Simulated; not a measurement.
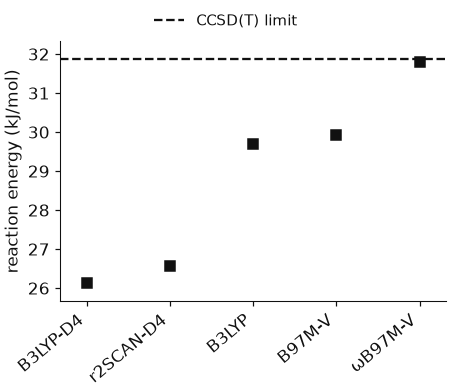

Electronic reaction energy of C₃H₆F₂ (CC(C)(F)F) + H₂Se ([SeH2]) → C₂H₄F₂Se (CC(F)(F)[SeH]) + CH₄ (C) (SMILES in brackets) at several levels (functionals in def2-TZVPP unless a basis is named), isolated molecules at PBE0-D4 triple-zeta geometries, minima by their frequencies, no zero-point or thermal terms. The line is frozen-core CCSD(T) at the basis limit (MP2 extrapolated from triple and quadruple zeta, plus CCSD(T) less MP2 in a smaller set). No dispersion term is added to B3LYP.

**Which level comes closest to the line (CCSD(T) limit), and which misses most?**

Closest ωB97M-V (31.8 kJ/mol), against 31.9 kJ/mol; farthest B3LYP-D4 (26.1 kJ/mol).

**What do zero-point energy and temperature add?**

Zero-point change 1.9 kJ/mol; at 298.15 K and 1 bar the CCSD(T) limit plus thermal terms gives an enthalpy of reaction of 35.2 and a free energy of 35.9 kJ/mol (harmonic PBE0-D4 modes, ideal gas).

Note: no scalar relativity up to krypton; outer-core shells are correlated without core-valence functions, which makes the correlated values less sure.
